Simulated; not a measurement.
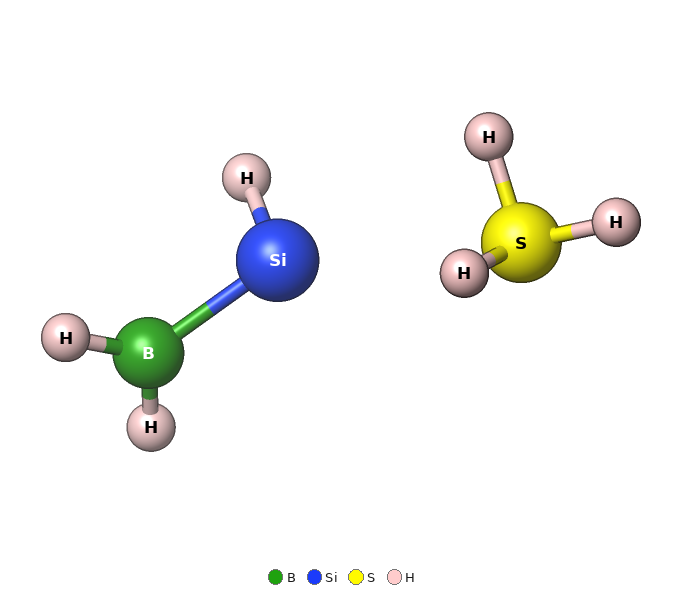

The species has charge +1 and is a spin singlet. Computed geometry: PBE0-D4/def2-TZVP optimisation. No frequency run is at hand to confirm it as a minimum. Properties computed with RKS PBE0-D4/def2-TZVPP.

Predict the main results.

The species is BH₆SSi⁺.
- HOMO energy (Kohn–Sham orbital): −10.92 eV
- LUMO energy (Kohn–Sham orbital): −6.94 eV
- HOMO–LUMO gap: 3.97 eV
- dispersion correction: −10.6 kJ/mol

The PBE0-D4/def2-TZVPP run behind this (9 atoms in its input) needed 2.6 s of wall time on 2 threads of Arm Neoverse V1. The host was shared, and the program was a development build.
